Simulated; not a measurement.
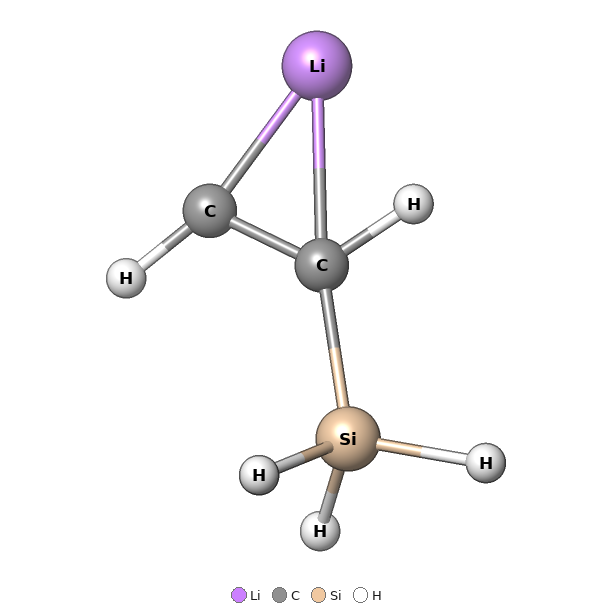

The geometry was computed by an optimisation with PBE-D4/def2-SVP. No frequency run is at hand to confirm it as a minimum. Properties computed with RKS PBE-D4/def2-SVP.

Predict the main results.

The species is C₂H₅LiSi.
- dipole moment: 4.91 D
- dispersion correction: −16.2 kJ/mol

Time and hardware: the run behind this (9 atoms in its input) took 30 s on 2 threads of Arm Neoverse V1. The host was shared, so the time is rough. The program was a development build.
